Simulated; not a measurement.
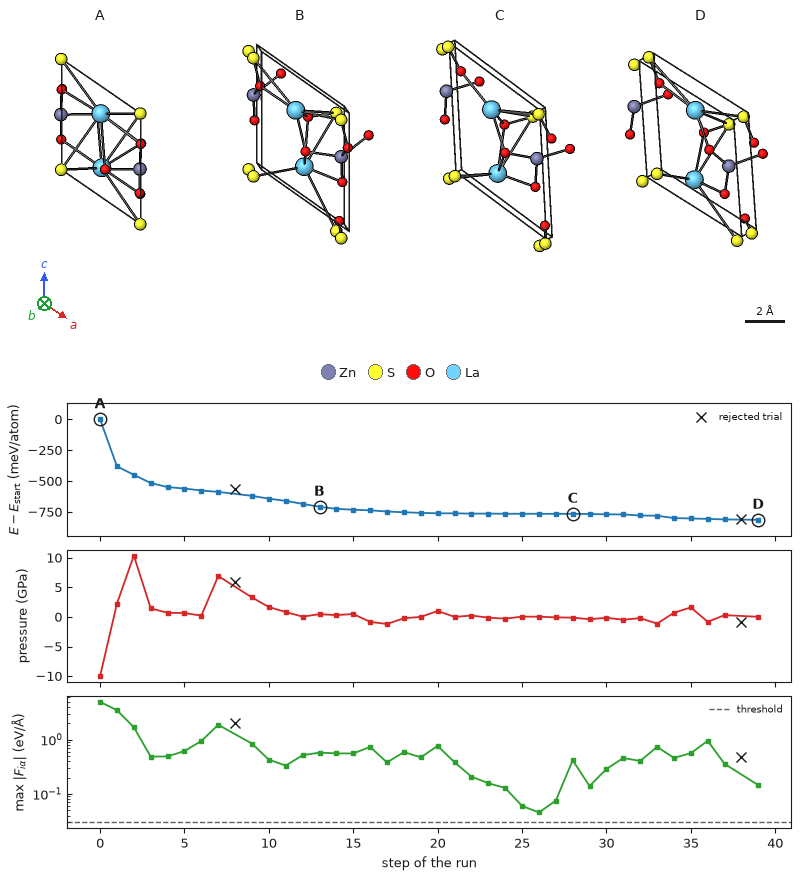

Frames of a relaxation of solid La2ZnSO6 (a generated structure, set up in P1), marked on the history of the run. The picture is a ball-and-stick view of the cell of the calculation, reduced to other axes, seen along the b axis. Lengths and directions refer to the drawn axes.

The start is a swapped structure.

All numbers below come from DFT, PAW plane waves, r2SCAN.

Input file:
```yaml
crystal:
  lattice:
    - [-0.02170567, 4.1485666, 4.07507901]
    - [4.119898, -0.00318908, 4.05656242]
    - [4.10575008, 4.1159021, 0.01095783]
  atoms:
    - { symbol: Zn, position: [0.506392, 0.486496, 0.50209] }
    - { symbol: S, position: [0.0031, 0.994964, 0.001803] }
    - { symbol: O, position: [0.729126, 0.271378, 0.27539] }
    - { symbol: O, position: [0.277155, 0.736447, 0.27153] }
    - { symbol: O, position: [0.275574, 0.727645, 0.723619] }
    - { symbol: O, position: [0.727719, 0.283154, 0.723382] }
    - { symbol: O, position: [0.268289, 0.284783, 0.724706] }
    - { symbol: O, position: [0.725718, 0.71413, 0.285971] }
    - { symbol: La, position: [0.249595, 0.241838, 0.254588] }
    - { symbol: La, position: [0.732064, 0.741383, 0.758374] }
kpoints:
  mp_grid: { grid: [4, 4, 4], shift: [0.0, 0.0, 0.0] }
magnetization:
  spin_polarized: false
scf:
  occupations: { method: fermi_dirac, width: 0.05 }
  lower_state_search: "off"
hamiltonian:
  pseudopotentials: { kind: paw }
  xc: r2scan
basis:
  ecutwfc: 500
  fft_grid_basis: typed
relax:
  max_steps: 40
  cell: { p_target: 0.0 }
  f_tol: 0.03
output:
  forces: true
  stress: true
  eigenvalues: true
  populations: true
  elf: true
  write_potential: true
  volumetric_format: npy
  dos:
    e_range: [-12, 8]
    de: 0.05
    projected: { site_lists: { La: [La], O: [O], S: [S], Zn: [Zn] } }
  write_density: true
  bader: false
checkpoint:
  read: saved_state
```

Launched with:
```bash
dft run input.yaml --threads 2 --pin off --max-ram 2560MiB --backend cpu --events-out ev --progress --plain --runs-dir out
```

Q: Describe the path.

A: The relaxation stopped without meeting its thresholds, so the last structure isn't shown to be converged. It used up its limit of 40 steps. The atom that moves furthest relative to the cell is O6 (1.38 Å along [0 −1 2]). By element the largest moves are O 1.38 Å, Zn 1.16 Å, S 0.55 Å, La 0.37 Å. The drawn cell changes as follows: a 5.774 → 6.730 Å (+16.6 %), b 5.782 → 6.107 Å (+5.6 %), c 5.793 → 6.124 Å (+5.7 %), α 90.9° → 97.6°, β 119.1° → 118.1°, γ 119.6° → 123.6°; the volume changes by +12.9 %. Among the contacts that change: Zn1–O4 1.904 → 4.173 Å, O7–La10 2.969 → 4.628 Å, O3–La10 2.860 → 4.445 Å, Zn1–O8 1.815 → 3.384 Å. New bonds form: S2–O4 (2.25 → 1.53 Å), S2–O5 (2.25 → 1.57 Å), S2–O8 (2.27 → 1.54 Å). Bonds break: O3–La10 (2.86 → 4.44 Å), O5–La9 (2.94 → 4.18 Å), O6–La10 (3.02 → 4.44 Å), O6–La9 (2.88 → 4.17 Å). Among the angles between lasting bonds that change: La9–O6–La10 88.7° → 133.1°, La9–O7–La10 90.0° → 134.0°, O3–Zn1–O6 92.3° → 136.3°. The space group stays P1 (No. 1). The energy falls by 813 meV per atom in 37 accepted moves (39 points after the start). The largest force component goes from 5 to 0.15 eV/Å. The pressure goes from −10.01 to 0.03 GPa. The line search rejected the trial steps at points 8, 38 of the run. Cost: 28 min on 2 threads of Arm Neoverse V2, on a shared host, peak memory 0.94 GiB. From step 0 to 13: O8 moves most (1.36 Å), volume +14.3 %, energy −708 meV per atom. From step 13 to 28: O6 moves most (0.64 Å), volume −2.4 %, energy −57.3 meV per atom. From step 28 to 39: O3 moves most (0.51 Å), volume +1.1 %, energy −48.3 meV per atom.

| step | E − E(0), meV/atom | largest force component, eV/Å | pressure, GPa | volume, Å³/atom | note |
| --- | --- | --- | --- | --- | --- |
| 0 | 0.00 | 4.9543 | -10.01 | 13.843 |  |
| 1 | -380.29 | 3.4707 | 2.26 | 12.001 |  |
| 2 | -449.17 | 1.6882 | 10.38 | 11.452 |  |
| 3 | -515.63 | 0.4863 | 1.46 | 11.937 |  |
| 4 | -548.47 | 0.4912 | 0.70 | 12.071 |  |
| 5 | -560.42 | 0.6172 | 0.67 | 12.261 |  |
| 6 | -576.15 | 0.9421 | 0.22 | 12.409 |  |
| 7 | -587.38 | 1.8737 | 6.92 | 12.744 |  |
| 8 | -563.42 | 2.0393 | 5.85 | 12.924 | rejected |
| 9 | -619.37 | 0.8441 | 3.30 | 13.204 |  |
| 10 | -642.53 | 0.4277 | 1.68 | 13.698 |  |
| 12 | -684.42 | 0.5165 | 0.05 | 15.210 |  |
| 13 | -707.91 | 0.5773 | 0.47 | 15.829 |  |
| 15 | -731.84 | 0.5562 | 0.49 | 16.310 |  |
| 16 | -736.59 | 0.7361 | -0.83 | 16.688 |  |
| 18 | -752.24 | 0.5907 | -0.21 | 15.972 |  |
| 19 | -757.18 | 0.4728 | 0.01 | 15.829 |  |
| 21 | -760.94 | 0.3837 | 0.01 | 15.613 |  |
| 22 | -763.17 | 0.2088 | 0.24 | 15.384 |  |
| 24 | -764.20 | 0.1292 | -0.29 | 15.536 |  |
| 25 | -764.55 | 0.0604 | 0.06 | 15.437 |  |
| 27 | -764.99 | 0.0755 | -0.07 | 15.463 |  |
| 28 | -765.21 | 0.4168 | -0.11 | 15.456 |  |
| 30 | -769.15 | 0.2885 | -0.14 | 15.551 |  |
| 31 | -769.86 | 0.4594 | -0.47 | 15.639 |  |
| 33 | -780.34 | 0.7354 | -1.13 | 15.976 |  |
| 34 | -799.09 | 0.4617 | 0.70 | 15.587 |  |
| 36 | -806.10 | 0.9500 | -0.82 | 15.686 |  |
| 37 | -810.23 | 0.3584 | 0.31 | 15.558 |  |
| 39 | -813.50 | 0.1455 | 0.03 | 15.629 |  |
